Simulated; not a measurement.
# 2H-TiBr₂ bilayer, 3R (AB) from above and from the side

2H-TiBr₂ bilayer, 3R (AB); a = 3.420 Å in the plane. Cell and atoms were relaxed with PBE with D3(BJ) dispersion.

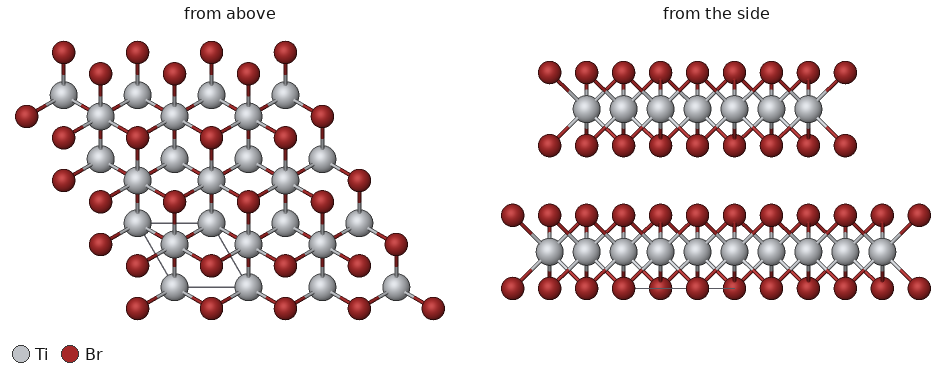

Two layers lie on one another. The gap between them, from the highest nuclei of one to the lowest of the next, measures 3.22 Å, and no bonds cross it. The closest atoms on its two sides are 3.78 Å apart. Around each Ti lie six Br, at the corners of a trigonal prism, 2.60 Å away. Seen from above, the lower neighbours of Ti hide right under the upper ones, as in any trigonal prism that stands upright.

Cost of the run (cell relaxation, PBE-D3(BJ), TiBr2, 6 atoms, k-mesh 12×12×1, cutoff 420 eV): 92 s of wall time on 4 threads of Intel Xeon Platinum 8259CL at 2.50GHz (Skylake/Cascade Lake), shared host.
